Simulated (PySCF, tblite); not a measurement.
# C3H10BNO2: geometry, infrared bands and NMR shifts

Aim: predict the infrared bands and NMR shifts of C3H10BNO2 (`C[O+](C)[BH2-]NC=O`).

Computed with tblite 0.8.0 and PySCF 2.14.0, with density-fitted response routines of our own, on a single molecule in the gas phase. Atoms are numbered from 0 throughout.

## 1. The starting structure

17 atoms, charge 0, multiplicity 1; geometry from: force field or distance geometry start.

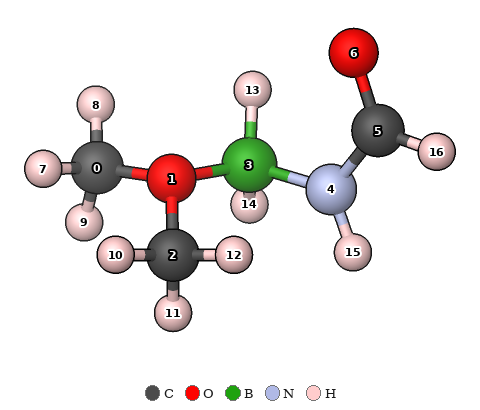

The starting geometry (carbon dark grey, oxygen red, boron green, nitrogen light blue, hydrogen pink), atoms numbered.

## 2. Optimising the geometry with GFN2-xTB

The job: settings as JSON, then the geometry in Å.

```
{"job": {"kind": "relax", "xc": "GFN2-xTB", "basis": "xTB"}, "charge": 0, "multiplicity": 1}
C     -1.747200     0.892900     0.744900
O     -0.692000     0.066100     0.436900
C     -1.074500    -1.049400    -0.287900
B      0.440700     0.778100    -0.165400
N      1.525700    -0.176700    -0.678800
C      2.615600    -0.613000     0.121100
O      2.747000    -0.230900     1.330400
H     -2.465600     0.279900     1.343200
H     -1.430600     1.773400     1.360600
H     -2.319100     1.203700    -0.159100
H     -1.835700    -1.603400     0.333200
H     -1.474100    -0.814200    -1.293400
H     -0.153600    -1.650300    -0.427400
H      0.916700     1.482900     0.682900
H      0.121300     1.462500    -1.079700
H      1.449200    -0.502700    -1.665100
H      3.369100    -1.286900    -0.307300
```

Command:

```sh
> OMP_NUM_THREADS=1 python probes_run.py task.json out
```

This one command runs all jobs of the session in turn.

The program printed:

```text
step      E/eV     max force
  0    -647.30464    4.316
  1    -647.74479    3.719
  2    -647.90766    1.521
  3    -647.99501    0.643
  4    -648.06351    0.478
  5    -648.08861    0.460
  6    -648.11403    0.324
  7    -648.12582    0.289
  8    -648.13706    0.220
  9    -648.14433    0.218
 10    -648.14904    0.168
 11    -648.15183    0.137
 12    -648.15408    0.147
 13    -648.15635    0.135
 14    -648.15879    0.145
 15    -648.16111    0.139
 16    -648.16285    0.091
 17    -648.16396    0.080
 18    -648.16474    0.084
 19    -648.16542    0.078
 20    -648.16611    0.070
 21    -648.16676    0.083
 22    -648.16735    0.072
 23    -648.16789    0.071
 24    -648.16837    0.071
 25    -648.16873    0.057
 26    -648.16901    0.054
 27    -648.16931    0.053
 28    -648.16969    0.063
 29    -648.17015    0.062
 30    -648.17061    0.077
 31    -648.17110    0.085
 32    -648.17176    0.088
 33    -648.17277    0.126
 34    -648.17420    0.132
 35    -648.17591    0.132
 36    -648.17775    0.111
 37    -648.17941    0.110
 38    -648.18082    0.114
 39    -648.18187    0.079
 40    -648.18254    0.073
 41    -648.18252    0.255
 42    -648.18332    0.072
 43    -648.18359    0.052
 44    -648.18407    0.039
 45    -648.18422    0.036
 46    -648.18450    0.044
 47    -648.18486    0.050
 48    -648.18545    0.051
 49    -648.18604    0.059
 50    -648.18669    0.070
 51    -648.18739    0.073
 52    -648.18820    0.063
 53    -648.18894    0.066
 54    -648.18943    0.054
 55    -648.18965    0.115
 56    -648.19002    0.058
 57    -648.19045    0.052
 58    -648.19142    0.082
 59    -648.19246    0.090
 60    -648.19360    0.099
 61    -648.19487    0.076
 62    -648.19640    0.072
 63    -648.19707    0.110
 64    -648.19764    0.053
 65    -648.19798    0.039
 66    -648.19836    0.040
 67    -648.19862    0.055
 68    -648.19890    0.049
 69    -648.19906    0.034
 70    -648.19919    0.030
 71    -648.19934    0.028
 72    -648.19950    0.036
 73    -648.19965    0.039
 74    -648.19980    0.030
 75    -648.19997    0.034
 76    -648.20016    0.038
 77    -648.20035    0.032
 78    -648.20053    0.031
 79    -648.20071    0.034
 80    -648.20088    0.031
 81    -648.20102    0.034
 82    -648.20113    0.038
 83    -648.20123    0.039
 84    -648.20133    0.036
 85    -648.20141    0.026
 86    -648.20145    0.020
 87    -648.20148    0.023
 88    -648.20152    0.026
 89    -648.20158    0.033
 90    -648.20165    0.040
 91    -648.20174    0.044
 92    -648.20181    0.034
 93    -648.20187    0.029
 94    -648.20191    0.013
 95    -648.20192    0.012
 96    -648.20193    0.012
 97    -648.20194    0.006
```

Relaxation path: (not every step is listed)

| step | energy from step 0 (eV) | largest force (eV/Å) |
| --- | --- | --- |
| 0 | 0.0000 | 4.3163 |
| 1 | -0.4402 | 3.7186 |
| 2 | -0.6030 | 1.5214 |
| 3 | -0.6904 | 0.6435 |
| 4 | -0.7589 | 0.4781 |
| 5 | -0.7840 | 0.4595 |
| 6 | -0.8094 | 0.3241 |
| 7 | -0.8212 | 0.2887 |
| 8 | -0.8324 | 0.2199 |
| 16 | -0.8582 | 0.0911 |
| 24 | -0.8637 | 0.0714 |
| 32 | -0.8671 | 0.0880 |
| 40 | -0.8779 | 0.0732 |
| 48 | -0.8808 | 0.0507 |
| 56 | -0.8854 | 0.0582 |
| 64 | -0.8930 | 0.0526 |
| 72 | -0.8949 | 0.0364 |
| 80 | -0.8962 | 0.0310 |
| 88 | -0.8969 | 0.0255 |
| 92 | -0.8972 | 0.0341 |
| 93 | -0.8972 | 0.0289 |
| 94 | -0.8973 | 0.0134 |
| 95 | -0.8973 | 0.0116 |
| 96 | -0.8973 | 0.0122 |
| 97 | -0.8973 | 0.0062 |

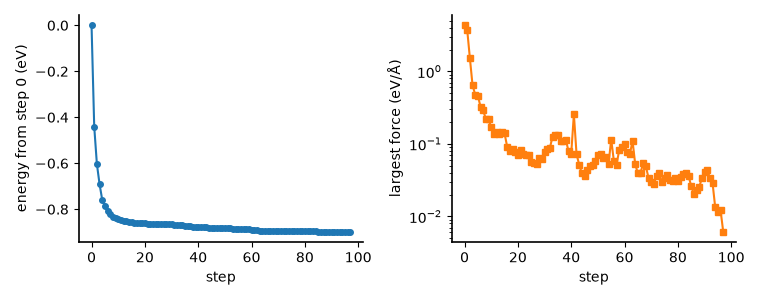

Energy and force, step by step.

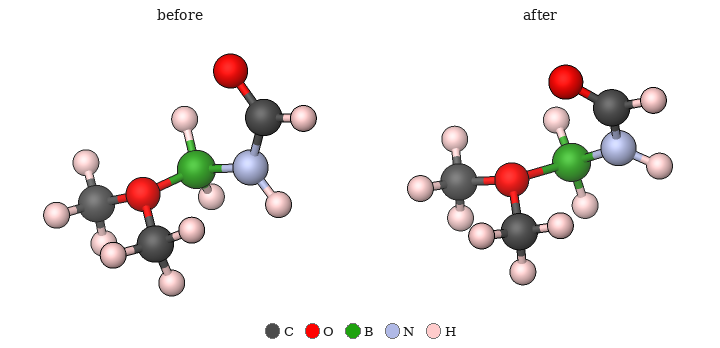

The geometry before (left) and after (right).

Close pairs (by a distance rule), those that changed most:

| bond | before (Å) | after (Å) | change (Å) |
| --- | --- | --- | --- |
| O1–B3 | 1.467 | 1.642 | +0.175 |
| N4–C5 | 1.421 | 1.339 | -0.081 |
| C5–O6 | 1.275 | 1.210 | -0.065 |
| C0–O1 | 1.375 | 1.413 | +0.037 |
| C2–H10 | 1.128 | 1.093 | -0.035 |
| N4–H15 | 1.042 | 1.007 | -0.035 |
| C0–H8 | 1.120 | 1.087 | -0.033 |
| O1–C2 | 1.384 | 1.414 | +0.030 |

The final coordinates are the input of the step that follows.

## 3. Infrared spectrum with GFN2-xTB

The job: settings as JSON, then the geometry in Å.

```
{"job": {"kind": "ir", "xc": "GFN2-xTB", "basis": "xTB"}, "charge": 0, "multiplicity": 1}
C     -1.623413     0.838552     0.916820
O     -0.584514     0.050079     0.373311
C     -1.075580    -1.086751    -0.309184
B      0.502344     0.914381    -0.503352
N      1.666992    -0.032320    -0.695068
C      2.313383    -0.652311     0.300771
O      1.979965    -0.671126     1.463481
H     -2.237626     0.223445     1.579052
H     -1.157209     1.636578     1.489686
H     -2.249236     1.274010     0.130129
H     -1.640608    -1.713404     0.385099
H     -1.712162    -0.800533    -1.153759
H     -0.212714    -1.638954    -0.674417
H      0.757784     1.836483     0.194146
H     -0.011112     1.176517    -1.544947
H      2.064711    -0.131050    -1.614818
H      3.211997    -1.211566    -0.047937
```

The program printed:

```text
mode    cm-1     km/mol
  1      25.6      7.52
  2      50.0      9.05
  3     154.3     13.97
  4     184.7      1.56
  5     201.6      0.28
  6     250.5      9.72
  7     269.8     12.35
  8     312.7      4.06
  9     339.0      2.75
 10     441.6      1.98
 11     505.3     49.27
 12     578.0     89.57
 13     710.3     26.97
 14     859.5      8.52
 15     885.6     26.72
 16     935.0     36.69
 17     942.5     70.53
 18    1003.5     10.71
 19    1053.6     14.61
 20    1079.4    204.24
 21    1104.2      8.00
 22    1150.6     55.30
 23    1158.8     10.36
 24    1195.3     48.30
 25    1208.2      0.44
 26    1216.7     49.43
 27    1377.1    208.57
 28    1392.7      2.69
 29    1405.5      1.95
 30    1412.7     38.90
 31    1453.8      8.24
 32    1459.3      1.81
 33    1463.4      8.75
 34    1467.8     15.75
 35    1765.4    583.71
 36    2458.4    217.90
 37    2517.5    162.33
 38    2675.4    262.53
 39    2938.2     25.37
 40    2940.3     35.81
 41    2977.4     13.23
 42    2979.2     29.97
 43    3045.8      1.78
 44    3049.3      4.00
 45    3472.8      0.79
```

Which atoms move in the most intense modes:

| cm⁻¹ | km/mol | atoms |
| --- | --- | --- |
| 578 | 89.6 | H15 67 %, B3 11 % |
| 942 | 70.5 | C0 23 %, C2 21 %, O1 21 %, H8 11 % |
| 1079 | 204.2 | H14 39 %, H13 35 %, B3 13 % |
| 1377 | 208.6 | N4 43 %, H15 31 %, C5 16 % |
| 1765 | 583.7 | C5 65 %, O6 31 % |
| 2458 | 217.9 | H14 93 % |
| 2518 | 162.3 | H13 93 % |
| 2675 | 262.5 | H16 94 % |

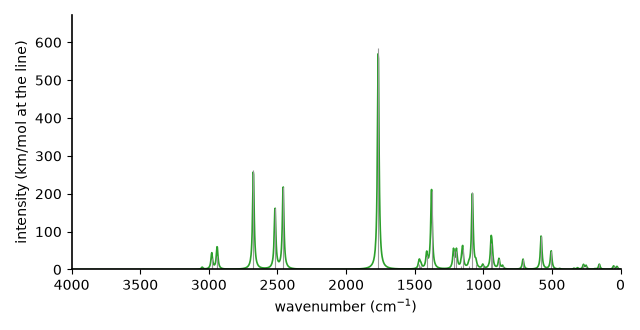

The infrared spectrum from these modes, unscaled. Lines are broadened to a width of 14 cm⁻¹ (Lorentzian).

## 4. NMR shieldings: PBE0/pcSseg-1

Same as in step 3 but for these lines:

```diff
@@ -1,2 +1,2 @@
-{"job": {"kind": "ir", "xc": "GFN2-xTB", "basis": "xTB"}, "charge": 0, "multiplicity": 1}
+{"job": {"kind": "nmr", "xc": "PBE0", "basis": "pcSseg-1"}, "charge": 0, "multiplicity": 1}
 C     -1.623413     0.838552     0.916820
```

With the program's defaults for keys left out, this is: GIAO PBE0/pcSseg-1 NMR shielding, non-relativistic, gas phase.

The program printed:

```text
coarse grid: 13784 points
cycle   1  E = -349.7469561026  dE =  9.398e-01  |g| = 8.512e-01  |ddm| = 3.378e+00
cycle   2  E = -349.2596528202  dE =  4.873e-01  |g| = 1.771e+00  |ddm| = 2.475e+00
cycle   3  E = -349.8817189306  dE = -6.221e-01  |g| = 2.233e-01  |ddm| = 1.990e+00
cycle   4  E = -349.8902196123  dE = -8.501e-03  |g| = 1.176e-01  |ddm| = 2.456e-01
cycle   5  E = -349.8929118766  dE = -2.692e-03  |g| = 1.652e-02  |ddm| = 7.691e-02
cycle   6  E = -349.8929679610  dE = -5.608e-05  |g| = 5.785e-03  |ddm| = 1.441e-02
cycle   7  E = -349.8929741053  dE = -6.144e-06  |g| = 1.776e-03  |ddm| = 4.969e-03
final grid: 131960 points
cycle   8  E = -349.9513420615  dE = -2.056e-05  |g| = 1.836e-02  |ddm| = 2.639e-02
cycle   9  E = -349.9512162705  dE =  1.258e-04  |g| = 3.202e-02  |ddm| = 2.865e-02
cycle  10  E = -349.9514004025  dE = -1.841e-04  |g| = 4.042e-03  |ddm| = 2.090e-02
cycle  11  E = -349.9514035454  dE = -3.143e-06  |g| = 5.543e-04  |ddm| = 2.903e-03
cycle  12  E = -349.9514036025  dE = -5.702e-08  |g| = 1.574e-04  |ddm| = 5.316e-04
cycle  13  E = -349.9514036077  dE = -5.238e-09  |g| = 3.483e-05  |ddm| = 1.342e-04
cycle  14  E = -349.9514036079  dE = -2.490e-10  |g| = 1.155e-05  |ddm| = 3.072e-05
converged SCF energy = -349.9514036079

GIAO shielding tensors (ppm)
atom      isotropic    diamagn.    paramagn.     s11        s22        s33       span
  0 C      122.660     245.721    -123.061     89.264     93.623    185.092     95.828
  1 O      318.401     399.618     -81.218    280.621    331.217    343.363     62.742
  2 C      125.006     248.370    -123.364     89.459    101.516    184.043     94.584
  3 B       99.641     191.482     -91.841     80.969     87.538    130.416     49.447
  4 N      122.561     327.855    -205.293      1.267    164.325    202.091    200.823
  5 C       21.010     244.014    -223.004    -73.033     44.111     91.952    164.986
  6 O     -109.096     403.993    -513.090   -424.183   -217.260    314.155    738.338
  7 H       28.245      29.183      -0.939     24.601     25.380     34.754     10.153
  8 H       27.407      29.755      -2.348     23.467     25.400     33.354      9.886
  9 H       28.438      29.483      -1.045     25.052     25.815     34.448      9.396
 10 H       28.453      30.408      -1.955     24.894     25.897     34.567      9.674
 11 H       28.836      30.902      -2.065     25.699     26.051     34.760      9.061
 12 H       27.040      31.902      -4.862     21.947     27.493     31.678      9.731
 13 H       28.129      33.145      -5.016     24.827     28.384     31.175      6.348
 14 H       29.121      33.174      -4.053     25.778     29.116     32.470      6.692
 15 H       27.301      33.581      -6.280     23.855     26.894     31.153      7.298
 16 H       23.115      25.781      -2.666     18.968     22.745     27.634      8.666
```

Wall time 71 s (1 thread of Intel Xeon at 2.50GHz, shared host); peak memory 0.76 GiB.

Shifts follow as δ = σ(reference) − σ, with reference shieldings (ppm) from runs at the same level and on the same kind of geometry: ¹H TMS 31.72, ¹³C TMS 186.9, ¹⁵N NH3 267.7, ¹⁷O H2O 336.1, ¹¹B BF3·OEt2 100.1. The references are single molecules in the gas phase, so shifts against H2O, NH3, PH3, H3PO4 or CFCl3 are not on the usual liquid scales and can be off by tens of ppm. Atoms listed in one row are averaged.

| atoms | environment | σ (ppm) | δ (ppm) | δ scaled to CDCl3 |
| --- | --- | --- | --- | --- |
| C5 | amide carbonyl carbon | 21.0 | 165.9 | 160.0 |
| C0, C2 | methyl carbon bonded to O | 123.8 | 63.1 | 59.7 |
| H16 | hydrogen on an amide carbonyl carbon | 23.12 | 8.60 | 8.21 |
| H15 | hydrogen on an amide-type nitrogen | 27.30 | 4.42 | – |
| H7, H8, H9, H10, H11, H12 | hydrogen on a methyl carbon bonded to O | 28.07 | 3.65 | 3.54 |
| H13, H14 | hydrogen on a boron bonded to N, O | 28.63 | 3.09 | – |
| O6 | amide-type carbonyl oxygen | -109.1 | 445.2 | – |
| O1 | donor oxygen of a Lewis adduct | 318.4 | 17.7 | – |
| B3 | boron bonded to N, O, 2 H | 99.6 | 0.4 | – |
| N4 | amide-type nitrogen | 122.6 | 145.2 | – |

The scaled column applies a straight-line fit of computed shieldings to shifts measured in CDCl3 (root-mean-square error 0.16 ppm for H, 1.9 ppm for C).

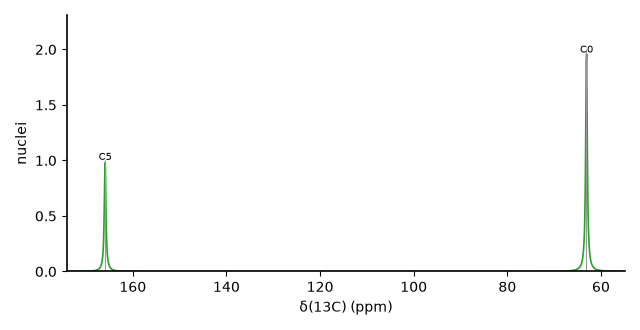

¹³C lines at the computed shifts, without couplings. Lines are broadened to a width of 0.41 ppm (Lorentzian).

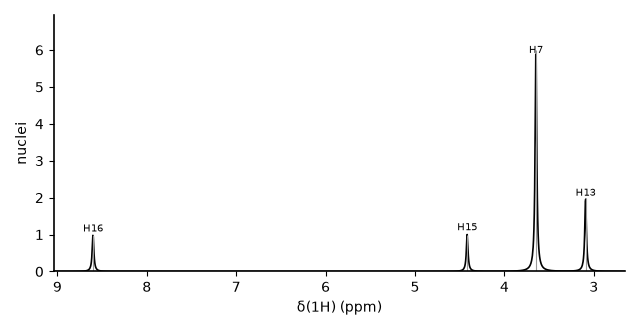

¹H lines at the computed shifts, without couplings. Lines are broadened to a width of 0.02 ppm (Lorentzian).

The run also stored atomic charges by several schemes (e):

| atoms | Mulliken | IAO | Hirshfeld | ESP fit |
| --- | --- | --- | --- | --- |
| C0, C2 | -0.04 | -0.21 | -0.01 | -0.32 |
| O1 | -0.50 | -0.16 | 0.03 | 0.11 |
| B3 | 0.27 | -0.06 | 0.03 | 0.19 |
| N4 | -0.54 | -0.42 | -0.17 | -0.52 |
| C5 | 0.37 | 0.31 | 0.12 | 0.50 |
| O6 | -0.45 | -0.50 | -0.31 | -0.54 |

Mulliken charges:

C0 -0.03; O1 -0.50; C2 -0.04; B3 0.27; N4 -0.54; C5 0.37; O6 -0.45; H7 0.13; H8 0.16; H9 0.12; H10 0.13; H11 0.12; H12 0.15; H13 -0.07; H14 -0.07; H15 0.19; H16 0.05

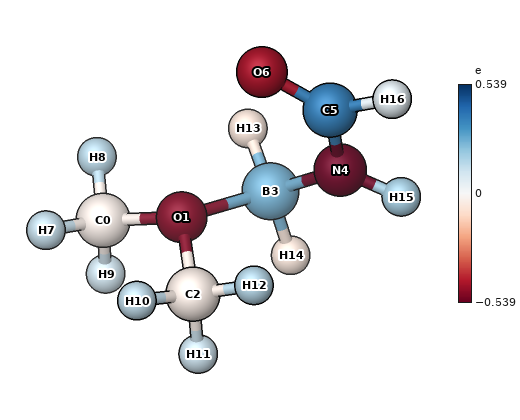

Mulliken charges, as colours on the atoms.

Mayer bond orders: C0–O1 0.85, O1–C2 0.84, O1–B3 0.44, B3–N4 0.86, N4–C5 1.22, C5–O6 1.89.

The fields below are evaluated on a grid from the run's orbitals.

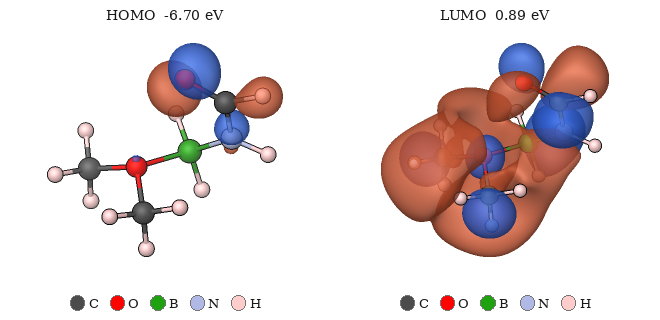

PBE0/pcSseg-1 orbitals near the gap, drawn at the value that encloses 70 % of each; the two colours are the two signs.

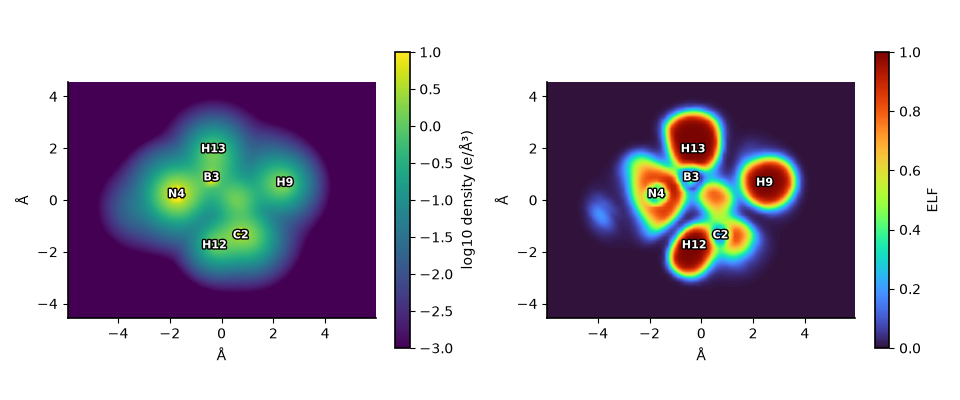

Density (left) and ELF (right) in a plane through or near 6 of the atoms.

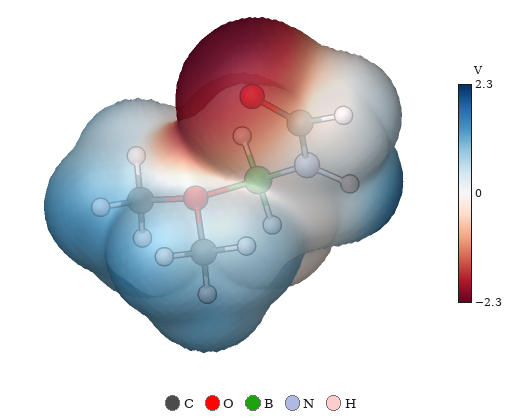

The potential that a unit positive charge feels on the 0.002 e/bohr³ surface, from -2.30 V near O6 to 1.43 V near H15.

## 5. Results

| quantity | value |
| --- | --- |
| strongest single infrared mode (GFN2-xTB) | 1765 cm⁻¹, 584 km/mol |
| zero-point energy (GFN2-xTB) | 85.9 kcal/mol |
| ¹³C shifts against TMS (PBE0/pcSseg-1, means over atoms taken as alike) | 165.9, 63.1 ppm |
| ¹H shifts against TMS (PBE0/pcSseg-1, means over atoms taken as alike) | 8.60, 4.42, 3.65, 3.09 ppm |
| ¹⁷O shifts against H2O (PBE0/pcSseg-1) | 445.2, 17.7 ppm |
| ¹¹B shifts against BF3·OEt2 (PBE0/pcSseg-1) | 0.4 ppm |
| ¹⁵N shifts against NH3 (PBE0/pcSseg-1) | 145.2 ppm |
| surface potential, least and greatest | -2.30 V and 1.43 V |

In words: Over 97 steps the energy fell by 0.897 eV; of the close pairs, O1–B3 changed most, 1.467 to 1.642 Å. All 45 modes are real, so the xTB geometry is a minimum. The strongest single mode, at 1765 cm⁻¹, moves mainly C5. GFN2-xTB is a fitted tight-binding method: band positions and strengths are rough. Its intensities can rank the bands wrongly. At PBE0/pcSseg-1: The largest span, 738 ppm, is at O6, where the paramagnetic term is -513 ppm.
